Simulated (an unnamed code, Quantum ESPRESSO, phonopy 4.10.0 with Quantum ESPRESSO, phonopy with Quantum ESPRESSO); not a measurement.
# NaBeI3 (Pm-3m): converging finite-displacement phonons

Aim: how the phonons of NaBeI3 (Pm-3m) from displaced cells move with one setting.

Method: DFT PBE, scalar-relativistic, plane waves, JTH PAW pseudopotentials (first level), in Quantum ESPRESSO 7.5.

The structure was built from a prototype and need not be the compound's stable phase.

## (1) Set-up

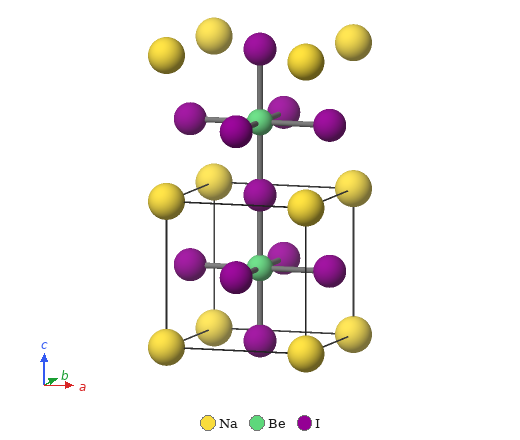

Start, viewed slightly off an axis; sodium yellow, beryllium green, iodine purple. 1×1×2 cells are drawn. Some periodic images of atoms are drawn too.

As a file:

```cif
data_structure
_symmetry_space_group_name_H-M 'Pm-3m'
_symmetry_Int_Tables_number 221
_cell_length_a 5.1940
_cell_length_b 5.1940
_cell_length_c 5.1940
_cell_angle_alpha 90.000
_cell_angle_beta 90.000
_cell_angle_gamma 90.000
_cell_volume 140.12
loop_
_atom_site_label
_atom_site_type_symbol
_atom_site_symmetry_multiplicity
_atom_site_Wyckoff_symbol
_atom_site_fract_x
_atom_site_fract_y
_atom_site_fract_z
_atom_site_occupancy
Na1 Na 1 a 0.00000 0.00000 0.00000 1
Be1 Be 1 b 0.50000 0.50000 0.50000 1
I1 I 3 c 0.50000 0.50000 0.00000 1
```

## (2) A probe with smearing

A cheap run with smearing and empty bands tells whether the crystal has a gap, which sets the smearing width and the k meshes later on.

This step: DFT PBE, scalar-relativistic, plane waves, PAW; PAW set soft_1 (unnamed code).

Contents of input.yaml:

```yaml
crystal:
  lattice:
    - [5.194, 0.0, 0.0]
    - [0.0, 5.194, 0.0]
    - [0.0, 0.0, 5.194]
  atoms:
    - { symbol: Na, position: [0.0, 0.0, 0.0] }
    - { symbol: Be, position: [0.5, 0.5, 0.5] }
    - { symbol: I, position: [0.5, 0.5, 0.0] }
    - { symbol: I, position: [0.5, 0.0, 0.5] }
    - { symbol: I, position: [0.0, 0.5, 0.5] }
kpoints:
  mp_grid: { grid: [4, 4, 4] }
hamiltonian:
  xc: pbe
  pseudopotentials: { kind: paw, paw: { folder: soft_1 } }
scf:
  occupations: { method: gaussian, width: 0.1 }
output:
  forces: true
  stress: true
  eigenvalues: true
```

The run is started by

```bash
> dft run input.yaml --threads 4 --pin off --max-ram 9216MiB --backend cpu --events-out ev --progress --plain --runs-dir out
```

Planned after this: the level's own cell, Quantum ESPRESSO PBE; displaced cells, shift 0.02 Å; force constants by phonopy, shift 0.02 Å; forces on displaced atoms, shift 0.001 Å; force constants by phonopy, shift 0.001 Å; the two compared: Quantum ESPRESSO PBE JTH PAW 50 (own cell), shift 0.02 A and Quantum ESPRESSO PBE JTH PAW 50, shift 0.001 A; displaced cells, shift 0.005 Å; from forces to phonons, shift 0.005 Å; the two compared: Quantum ESPRESSO PBE JTH PAW 50 (own cell), shift 0.02 A and Quantum ESPRESSO PBE JTH PAW 50, shift 0.005 A; forces on displaced atoms, shift 0.05 Å; force constants by phonopy, shift 0.05 Å; the two compared: Quantum ESPRESSO PBE JTH PAW 50 (own cell), shift 0.02 A and Quantum ESPRESSO PBE JTH PAW 50, shift 0.05 A; displaced cells, shift 0.1 Å; from forces to phonons, shift 0.1 Å; the two compared: Quantum ESPRESSO PBE JTH PAW 50 (own cell), shift 0.02 A and Quantum ESPRESSO PBE JTH PAW 50, shift 0.1 A; forces on displaced atoms, shift 0.2 Å; from forces to phonons, shift 0.2 Å; side by side: Quantum ESPRESSO PBE JTH PAW 50 (own cell), shift 0.02 A and Quantum ESPRESSO PBE JTH PAW 50, shift 0.2 A; the ladder. Settings of the main run: X PBE, P JTH PAW, cutoff 50 Ry, smearing width 0.00735 Ry, 8×8×8 k-mesh, own relaxed cell on, 1×1×1 supercell, displacement 0.02 Å, n displaced cells 3.

What does the calculation give for the highest and lowest optical mode, Quantum ESPRESSO PBE JTH PAW 50 (own cell), shift 0.02 A?

No other member stays within 1 cm⁻¹ of the first run. With Quantum ESPRESSO PBE the optical modes of NaBeI3 at the zone centre run from 333i to 81 cm⁻¹, so the structure is a saddle point at this level. The rows at large shifts hold anharmonic terms.

```
highest and lowest optical mode, Quantum ESPRESSO PBE JTH PAW 50 (own cell), shift 0.02 A : 81 and -333 cm⁻¹
highest and lowest optical mode, Quantum ESPRESSO PBE JTH PAW 50, shift 0.001 A           : 81 and -350 cm⁻¹
highest and lowest optical mode, Quantum ESPRESSO PBE JTH PAW 50, shift 0.005 A           : 81 and -349 cm⁻¹
highest and lowest optical mode, Quantum ESPRESSO PBE JTH PAW 50, shift 0.05 A            : 83 and -280 cm⁻¹
highest and lowest optical mode, Quantum ESPRESSO PBE JTH PAW 50, shift 0.1 A             : 85 and -263 cm⁻¹
highest and lowest optical mode, Quantum ESPRESSO PBE JTH PAW 50, shift 0.2 A             : 87 and -240 cm⁻¹
highest optical zone-centre mode (no LO-TO term) (first level)                            : 81.2 cm⁻¹
```

Every level has imaginary modes at the zone centre, so this structure is a saddle point. Against the first run, shift 0.005 Å comes nearest (15.9 cm⁻¹ at most) and shift 0.2 Å is farthest (93.1 cm⁻¹). The first run is the reference of this series, not a converged limit; all members share its relaxed cell. Only the limit of small shifts gives harmonic frequencies; anharmonic terms grow as the square of the shift, soonest in soft modes. Linewidths and thermal expansion are left out. Spin-orbit coupling is left out, which can matter for the heavy elements here. The functional closes or nearly closes the gap here, so the crystal was run with smearing as for a metal, whatever it is in nature. The structure is a hypothetical one, built on a prototype.

Measured cost (PBE, NaBeI3, 5 atoms), on 4 threads of Arm Neoverse V2, shared host:

| program | run | k-mesh | cutoff | supercell | runs | wall time |
| --- | --- | --- | --- | --- | --- | --- |
| unnamed code | SCF | 4×4×4 | 420 eV | – | 1 | 1.4 s |

[Host names and launcher messages were left out of these logs when they were recorded.]

[Logs are printed without paths, hosts, clocks, repeated set-up lines and the standing remarks that a program may print on its own settings, such as how far it seeks lower states.]

[Hosts, paths, dates, database ids (printed as entryN), source tags and the programs' standing remarks are cut or masked in the printed files.]
